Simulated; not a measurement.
Geometry relaxation, with input and output: C₂H₇GaO (part 2 of 2)

The same run, continued: C₂H₇GaO; RKS PBE0-D4/def2-TZVP. The geometry is a transition state displaced along its imaginary mode. The reaction was set up to form C2–H5 and Ga1–C4 and to break Ga1–C2 and C4–H5 (atoms counted from 1 in the order of the input); sticks are drawn by distance alone.

Geometry of the input (Å):
```
Ga -0.5568  -0.5383  1.5608
C  1.5252  -0.1535  -0.0051
O  -1.6690  0.0914  0.3077
C  -0.9613  0.4370  -0.8583
H  -0.0386  0.2343  -0.7376
H  -1.4218  -0.9268  2.9059
H  2.1270  0.4813  0.6268
H  1.6830  0.2074  -1.0711
H  1.7036  -1.1817  0.0508
H  -1.3231  -0.1558  -1.7177
H  -1.0681  1.5047  -1.0621
```

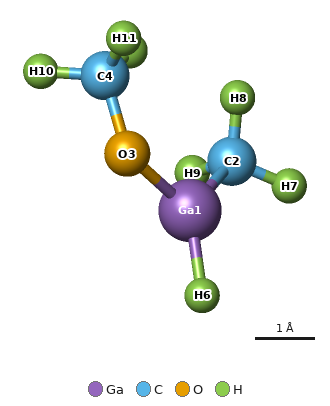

The geometry at step 29 of the log (ball-and-stick view, seen at a tilt; atoms are numbered from 1 in the order of the input).

## Trajectory as extended XYZ, continued
```
11
Properties=species:S:1:pos:R:3:forces:R:3 step=6 energy=-56603.55073
Ga   -0.2333   -0.4139    1.2623    0.0314   0.0140  -0.1216
C     1.5798   -0.3552    0.4838    0.0168  -0.0433   0.0198
O    -1.5730    0.1294    0.1912    0.2301   0.0609  -0.2615
C    -1.2787    0.5554   -1.1221    0.1666  -0.1160   0.2591
H    -0.2072    0.4537   -1.3616   -0.2317   0.0657  -0.0873
H    -0.7439   -0.8825    2.6602    0.0474   0.0197  -0.0141
H     2.2671    0.2152    1.1140   -0.0394  -0.0581   0.0529
H     1.5853    0.0998   -0.5093   -0.0225  -0.0305   0.0890
H     1.9842   -1.3686    0.3856   -0.0308   0.0642   0.0666
H    -1.8345   -0.0423   -1.8512   -0.0863   0.0124   0.0062
H    -1.5457    1.6090   -1.2527   -0.0816   0.0110  -0.0091
11
Properties=species:S:1:pos:R:3:forces:R:3 step=9 energy=-56603.59145
Ga   -0.1787   -0.3978    1.2137    0.0048  -0.0317   0.0477
C     1.6704   -0.3932    0.5553   -0.0344   0.0270  -0.0182
O    -1.5108    0.1309    0.1408    0.0297  -0.0309   0.0940
C    -1.3661    0.5770   -1.1744    0.0018   0.0182  -0.0685
H    -0.3298    0.5402   -1.5372    0.0118   0.0047  -0.0186
H    -0.7108   -0.8314    2.6158   -0.0078   0.0099  -0.0122
H     2.3299    0.1178    1.2611   -0.0383   0.0008  -0.0049
H     1.7471    0.0973   -0.4151    0.0438   0.0025  -0.0212
H     2.0359   -1.4184    0.4545   -0.0211  -0.0025  -0.0045
H    -1.9749   -0.0364   -1.8499    0.0087   0.0061   0.0078
H    -1.7122    1.6139   -1.2644    0.0009  -0.0041  -0.0015
11
Properties=species:S:1:pos:R:3:forces:R:3 step=11 energy=-56603.59262
Ga   -0.1797   -0.3986    1.2217   -0.0007  -0.0021  -0.0030
C     1.6613   -0.3912    0.5464   -0.0009   0.0031   0.0010
O    -1.5072    0.1373    0.1485   -0.0019  -0.0006   0.0049
C    -1.3581    0.5752   -1.1713    0.0039   0.0001  -0.0012
H    -0.3188    0.5492   -1.5276   -0.0011   0.0004   0.0004
H    -0.7136   -0.8270    2.6232    0.0011   0.0013   0.0002
H     2.3214    0.1076    1.2595    0.0002  -0.0006   0.0005
H     1.7458    0.1096   -0.4185    0.0023  -0.0001  -0.0007
H     2.0200   -1.4177    0.4343   -0.0022  -0.0008  -0.0006
H    -1.9543   -0.0510   -1.8454   -0.0001  -0.0006  -0.0015
H    -1.7168    1.6066   -1.2707   -0.0006  -0.0002   0.0002
11
Properties=species:S:1:pos:R:3:forces:R:3 step=14 energy=-56603.59274
Ga   -0.1799   -0.3866    1.2251   -0.0013  -0.0057   0.0070
C     1.6592   -0.3883    0.5451    0.0231  -0.0051   0.0020
O    -1.5100    0.1397    0.1508   -0.0007   0.0061  -0.0162
C    -1.3573    0.5686   -1.1723   -0.0023  -0.0061   0.0116
H    -0.3148    0.5552   -1.5195   -0.0017   0.0021  -0.0038
H    -0.7078   -0.8051    2.6323    0.0003   0.0031  -0.0048
H     2.3326    0.0608    1.2794   -0.0107  -0.0109  -0.0166
H     1.7561    0.1523   -0.3974   -0.0047  -0.0072   0.0152
H     1.9913   -1.4184    0.3853   -0.0046   0.0231   0.0017
H    -1.9385   -0.0720   -1.8464    0.0019   0.0029   0.0054
H    -1.7309    1.5936   -1.2823    0.0007  -0.0023  -0.0015
11
Properties=species:S:1:pos:R:3:forces:R:3 step=16 energy=-56603.59286
Ga   -0.1792   -0.3812    1.2282   -0.0011  -0.0002   0.0051
C     1.6593   -0.3868    0.5462    0.0350  -0.0089  -0.0001
O    -1.5087    0.1441    0.1523    0.0017   0.0019  -0.0087
C    -1.3571    0.5641   -1.1735   -0.0030  -0.0023   0.0042
H    -0.3143    0.5533   -1.5204   -0.0019   0.0006  -0.0013
H    -0.7081   -0.7925    2.6369   -0.0002   0.0010  -0.0024
H     2.3409    0.0300    1.2923   -0.0220  -0.0147  -0.0269
H     1.7600    0.1821   -0.3796   -0.0020  -0.0137   0.0230
H     1.9776   -1.4158    0.3520   -0.0105   0.0371   0.0036
H    -1.9350   -0.0839   -1.8434    0.0025   0.0029   0.0036
H    -1.7354    1.5866   -1.2910    0.0015  -0.0038  -0.0001
11
Properties=species:S:1:pos:R:3:forces:R:3 step=19 energy=-56603.59267 accepted=F
Ga   -0.1779   -0.3649    1.2398   -0.0039   0.0103  -0.0043
C     1.6574   -0.3787    0.5488    0.1027  -0.0260  -0.0352
O    -1.5053    0.1502    0.1557   -0.0003  -0.0065   0.0089
C    -1.3539    0.5472   -1.1768    0.0041   0.0022  -0.0048
H    -0.3112    0.5317   -1.5237   -0.0004  -0.0010   0.0014
H    -0.7100   -0.7547    2.6529    0.0013  -0.0024   0.0001
H     2.3625   -0.0640    1.3257   -0.0754  -0.0374  -0.0938
H     1.7705    0.2764   -0.3203    0.0014  -0.0717   0.0926
H     1.9321   -1.3974    0.2459   -0.0300   0.1343   0.0343
H    -1.9308   -0.1128   -1.8356    0.0000   0.0003   0.0002
H    -1.7335    1.5670   -1.3123    0.0005  -0.0023   0.0006
11
Properties=species:S:1:pos:R:3:forces:R:3 step=22 energy=-56603.59307
Ga   -0.1789   -0.3759    1.2323    0.0023   0.0022  -0.0001
C     1.6586   -0.3841    0.5469   -0.0022  -0.0007   0.0021
O    -1.5075    0.1448    0.1530   -0.0001  -0.0007   0.0015
C    -1.3557    0.5583   -1.1745   -0.0001  -0.0005  -0.0017
H    -0.3130    0.5456   -1.5216   -0.0009  -0.0004   0.0001
H    -0.7086   -0.7799    2.6425   -0.0006  -0.0004  -0.0005
H     2.3473   -0.0003    1.3024    0.0005  -0.0015  -0.0002
H     1.7626    0.2125   -0.3600    0.0009   0.0011  -0.0002
H     1.9626   -1.4090    0.3174   -0.0008   0.0011  -0.0013
H    -1.9338   -0.0925   -1.8412    0.0007   0.0008   0.0005
H    -1.7336    1.5803   -1.2971    0.0003  -0.0010  -0.0002
11
Properties=species:S:1:pos:R:3:forces:R:3 step=24 energy=-56603.59313 accepted=F
Ga   -0.1778   -0.3577    1.2426    0.0013  -0.0020  -0.0051
C     1.6568   -0.3749    0.5490    0.0779  -0.0210  -0.0202
O    -1.5059    0.1499    0.1562   -0.0031  -0.0024   0.0054
C    -1.3531    0.5419   -1.1776    0.0028   0.0027  -0.0057
H    -0.3104    0.5218   -1.5243    0.0002  -0.0007   0.0018
H    -0.7083   -0.7470    2.6564    0.0004   0.0023   0.0015
H     2.3663   -0.0900    1.3323   -0.0613  -0.0276  -0.0806
H     1.7769    0.3003   -0.3026    0.0020  -0.0575   0.0719
H     1.9169   -1.3882    0.2191   -0.0209   0.1082   0.0288
H    -1.9319   -0.1187   -1.8342    0.0002   0.0007   0.0017
H    -1.7295    1.5624   -1.3169    0.0006  -0.0027   0.0005
11
Properties=species:S:1:pos:R:3:forces:R:3 step=27 energy=-56603.59357
Ga   -0.1778   -0.3507    1.2458    0.0013  -0.0023   0.0000
C     1.6556   -0.3706    0.5494    0.0642  -0.0209  -0.0156
O    -1.5067    0.1509    0.1575   -0.0022  -0.0006  -0.0006
C    -1.3519    0.5347   -1.1786    0.0016   0.0007  -0.0018
H    -0.3091    0.5086   -1.5247   -0.0002  -0.0003   0.0015
H    -0.7068   -0.7337    2.6620    0.0002   0.0029   0.0007
H     2.3708   -0.1274    1.3406   -0.0515  -0.0192  -0.0679
H     1.7852    0.3340   -0.2761    0.0003  -0.0482   0.0564
H     1.8982   -1.3739    0.1797   -0.0149   0.0894   0.0255
H    -1.9330   -0.1276   -1.8314    0.0005   0.0010   0.0013
H    -1.7246    1.5557   -1.3241    0.0008  -0.0025   0.0005
11
Properties=species:S:1:pos:R:3:forces:R:3 step=29 energy=-56603.59414
Ga   -0.1783   -0.3466    1.2489    0.0003   0.0014  -0.0042
C     1.6535   -0.3689    0.5488    0.0000  -0.0019   0.0007
O    -1.5073    0.1493    0.1580   -0.0024  -0.0009   0.0020
C    -1.3499    0.5293   -1.1790    0.0013   0.0002   0.0022
H    -0.3062    0.5025   -1.5224    0.0008  -0.0004  -0.0012
H    -0.7056   -0.7200    2.6680   -0.0020   0.0000   0.0031
H     2.3718   -0.1557    1.3422    0.0023  -0.0001  -0.0003
H     1.7892    0.3556   -0.2555    0.0010   0.0019   0.0018
H     1.8847   -1.3605    0.1500   -0.0017   0.0010  -0.0027
H    -1.9294   -0.1348   -1.8311    0.0000  -0.0010  -0.0002
H    -1.7225    1.5498   -1.3279    0.0006  -0.0003  -0.0010
11
Properties=species:S:1:pos:R:3:forces:R:3 step=32 energy=-56603.59458
Ga   -0.1763   -0.3353    1.2524   -0.0051   0.0108   0.0230
C     1.6562   -0.3632    0.5515    0.0002   0.0042   0.0191
O    -1.5072    0.1500    0.1588    0.0149   0.0002   0.0012
C    -1.3514    0.5171   -1.1820   -0.0139  -0.0096  -0.0129
H    -0.3097    0.4825   -1.5303    0.0131  -0.0025   0.0122
H    -0.7068   -0.6919    2.6767    0.0121   0.0012  -0.0209
H     2.3811   -0.2274    1.3564   -0.0150  -0.0083  -0.0127
H     1.8148    0.4123   -0.1998   -0.0096  -0.0040  -0.0004
H     1.8554   -1.3304    0.0820    0.0065   0.0019  -0.0074
H    -1.9358   -0.1512   -1.8256   -0.0013   0.0037  -0.0023
H    -1.7202    1.5375   -1.3401   -0.0019   0.0023   0.0012
11
Properties=species:S:1:pos:R:3:forces:R:3 step=35 energy=-56603.59444 accepted=F
Ga   -0.1811   -0.3162    1.2707    0.0092  -0.0330  -0.0269
C     1.6426   -0.3438    0.5496    0.1010  -0.0342  -0.0766
O    -1.5088    0.1429    0.1625   -0.0198   0.0119  -0.0058
C    -1.3377    0.4891   -1.1825    0.0212   0.0142  -0.0098
H    -0.2970    0.3968   -1.5282   -0.0467   0.0090   0.0026
H    -0.7049   -0.6650    2.6956   -0.0082   0.0089   0.0216
H     2.3836   -0.3210    1.3544   -0.0669   0.0027  -0.1008
H     1.8125    0.5081   -0.1180    0.0055  -0.1030   0.0868
H     1.8023   -1.2610   -0.0341   -0.0272   0.1504   0.0949
H    -1.9567   -0.1564   -1.8179    0.0176   0.0155   0.0117
H    -1.6549    1.5266   -1.3519    0.0142  -0.0423   0.0022
11
Properties=species:S:1:pos:R:3:forces:R:3 step=37 energy=-56603.59522
Ga   -0.1797   -0.3281    1.2611   -0.0065   0.0024  -0.0037
C     1.6482   -0.3542    0.5497   -0.0012  -0.0008  -0.0006
O    -1.5095    0.1459    0.1604    0.0068  -0.0056   0.0151
C    -1.3438    0.5035   -1.1819    0.0026   0.0017  -0.0018
H    -0.3019    0.4419   -1.5264    0.0007   0.0001  -0.0017
H    -0.7041   -0.6777    2.6876   -0.0007   0.0019  -0.0041
H     2.3809   -0.2707    1.3536   -0.0001  -0.0015  -0.0002
H     1.8106    0.4573   -0.1620    0.0010   0.0006   0.0019
H     1.8301   -1.2970    0.0264   -0.0023   0.0028  -0.0023
H    -1.9433   -0.1531   -1.8234    0.0003  -0.0006  -0.0003
H    -1.6874    1.5321   -1.3451   -0.0005  -0.0010  -0.0024
11
Properties=species:S:1:pos:R:3:forces:R:3 step=40 energy=-56603.59585
Ga   -0.1808   -0.3148    1.2697   -0.0027  -0.0012  -0.0030
C     1.6429   -0.3476    0.5481    0.0353  -0.0117  -0.0141
O    -1.5104    0.1492    0.1646    0.0055   0.0013  -0.0030
C    -1.3381    0.4890   -1.1819   -0.0034  -0.0023   0.0038
H    -0.2947    0.4213   -1.5207    0.0014   0.0004  -0.0009
H    -0.7036   -0.6492    2.6998   -0.0012   0.0020   0.0026
H     2.3837   -0.3480    1.3505   -0.0296   0.0001  -0.0385
H     1.8251    0.5122   -0.1016    0.0000  -0.0327   0.0274
H     1.7908   -1.2527   -0.0503   -0.0050   0.0453   0.0248
H    -1.9356   -0.1753   -1.8174    0.0001  -0.0003  -0.0001
H    -1.6794    1.5157   -1.3607   -0.0006  -0.0010   0.0010
11
Properties=species:S:1:pos:R:3:forces:R:3 step=42 energy=-56603.59606
Ga   -0.1815   -0.3129    1.2716   -0.0033   0.0465   0.0167
C     1.6413   -0.3462    0.5476    0.0522  -0.0399  -0.0255
O    -1.5109    0.1512    0.1661    0.0120  -0.0036  -0.0034
C    -1.3370    0.4807   -1.1829   -0.0126  -0.0130  -0.0058
H    -0.2923    0.4166   -1.5186    0.0001   0.0010   0.0022
H    -0.7016   -0.6199    2.7096    0.0006  -0.0136  -0.0105
H     2.3831   -0.4053    1.3475   -0.0418   0.0043  -0.0453
H     1.8418    0.5446   -0.0541   -0.0123  -0.0432   0.0317
H     1.7703   -1.2195   -0.1009   -0.0016   0.0602   0.0340
H    -1.9289   -0.1930   -1.8142    0.0052   0.0071  -0.0003
H    -1.6843    1.5037   -1.3716    0.0015  -0.0059   0.0062
11
Properties=species:S:1:pos:R:3:forces:R:3 step=45 energy=-56603.59688
Ga   -0.1798   -0.2949    1.2786    0.0011   0.0044  -0.0005
C     1.6402   -0.3421    0.5484    0.0206  -0.0135  -0.0113
O    -1.5089    0.1570    0.1683   -0.0014  -0.0030  -0.0029
C    -1.3360    0.4689   -1.1849    0.0023   0.0010   0.0011
H    -0.2910    0.4026   -1.5196   -0.0017   0.0013   0.0010
H    -0.7005   -0.6002    2.7159   -0.0009   0.0011   0.0028
H     2.3812   -0.4734    1.3386   -0.0148   0.0026  -0.0158
H     1.8658    0.5790    0.0055   -0.0047  -0.0130   0.0107
H     1.7407   -1.1724   -0.1568   -0.0015   0.0212   0.0145
H    -1.9267   -0.2134   -1.8078    0.0000   0.0004  -0.0001
H    -1.6850    1.4889   -1.3861    0.0011  -0.0025   0.0005
11
Properties=species:S:1:pos:R:3:forces:R:3 step=47 energy=-56603.59715
Ga   -0.1793   -0.2828    1.2847    0.0073  -0.0019   0.0030
C     1.6378   -0.3395    0.5474    0.0253  -0.0043  -0.0217
O    -1.5082    0.1552    0.1691   -0.0105   0.0030  -0.0036
C    -1.3334    0.4555   -1.1864    0.0021  -0.0034   0.0006
H    -0.2874    0.3906   -1.5178    0.0003   0.0006  -0.0005
H    -0.6984   -0.5652    2.7273    0.0007   0.0005   0.0010
H     2.3762   -0.5502    1.3233   -0.0245   0.0085  -0.0338
H     1.8886    0.6145    0.0746   -0.0028  -0.0413   0.0205
H     1.7100   -1.1161   -0.2203    0.0028   0.0371   0.0352
H    -1.9201   -0.2344   -1.8045   -0.0001   0.0002  -0.0012
H    -1.6857    1.4723   -1.3974   -0.0006   0.0010   0.0006
11
Properties=species:S:1:pos:R:3:forces:R:3 step=50 energy=-56603.59727
Ga   -0.1791   -0.2823    1.2843    0.0013  -0.0007   0.0003
C     1.6380   -0.3394    0.5475   -0.0018  -0.0012  -0.0003
O    -1.5090    0.1543    0.1688   -0.0026   0.0007  -0.0003
C    -1.3340    0.4554   -1.1866    0.0003  -0.0004   0.0002
H    -0.2879    0.3911   -1.5180    0.0001   0.0001   0.0003
H    -0.6977   -0.5644    2.7273    0.0005   0.0008   0.0000
H     2.3752   -0.5511    1.3226   -0.0008   0.0006  -0.0015
H     1.8908    0.6132    0.0760    0.0014  -0.0011   0.0017
H     1.7107   -1.1147   -0.2195    0.0013   0.0016  -0.0001
H    -1.9204   -0.2343   -1.8053    0.0002  -0.0001  -0.0002
H    -1.6866    1.4722   -1.3970    0.0000  -0.0002  -0.0002
```

## Results in brief

```json
{"quantity": "outcome", "value": "converged"}
{"quantity": "total energy", "value": "−56603.5973 eV"}
{"quantity": "mean-field energy", "value": "−56603.4361 eV"}
{"quantity": "dispersion energy", "value": "−0.1612 eV"}
{"quantity": "SCF solution under orbital rotations", "value": "stable"}
{"quantity": "largest force (length of the vector) at the end", "value": "0.003 eV/Å"}
{"quantity": "dipole moment", "value": "1.82 D"}
{"quantity": "hardware", "value": "4 threads of Arm Neoverse V1, 23 GiB of memory available, shared host"}
{"quantity": "wall time", "value": "2.5 min (CPU time 9.5 min)"}
{"quantity": "peak memory", "value": "0.47 GiB"}
```
